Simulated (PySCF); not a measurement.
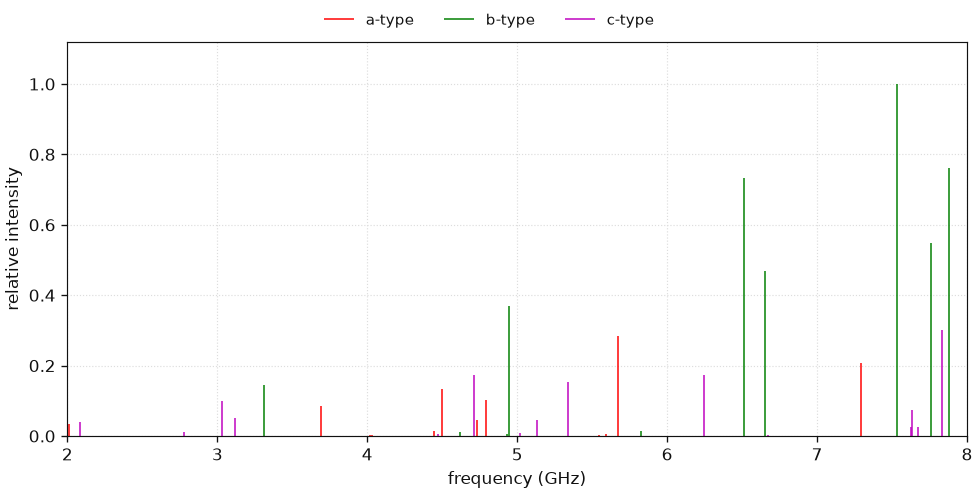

C₂H₂F₂O₂, SMILES O=C(O)C(F)F. Simulated rotational absorption lines between 2 and 8 GHz at 5 K: rigid rotor with the equilibrium constants and dipole of one optimised conformer (PBE0-D3(BJ)/def2-SVP, PySCF 2.14.0), commonest isotopes; no centrifugal distortion, hyperfine structure, internal rotation or nuclear-spin weights; lines within 1 MHz of each other are summed. Lines of different type are drawn apart.

**What are the rotational constants, and what kind of rotor is it?**

Rotational constants A, B, C = 5.535, 3.453, 2.223 GHz; Ray's κ = −0.26, an asymmetric top on the prolate side.

**Assign the strongest lines, as J(Ka,Kc).**

| GHz | upper | lower | type | relative intensity |
| --- | --- | --- | --- | --- |
| 7.53 | 4(2,2) | 4(1,3) | b | 1.00 |
| 7.88 | 3(1,2) | 3(0,3) | b | 0.76 |
| 6.52 | 3(2,1) | 3(1,2) | b | 0.73 |
| 7.76 | 1(1,1) | 0(0,0) | b | 0.55 |
| 6.65 | 2(2,0) | 2(1,1) | b | 0.47 |
| 4.95 | 2(1,1) | 2(0,2) | b | 0.37 |

Caveats: coarse grid, loose stop and no frequency check, small forces are noise and the end may be a saddle.

Time and hardware: the PBE0-D3(BJ)/def2-SVP geometry optimisation behind this (8 atoms in its input) took 18 s (wall time) on one thread of Arm Neoverse V1, with a peak memory of 0.37 GiB. The host was shared with other jobs, which can slow a run.
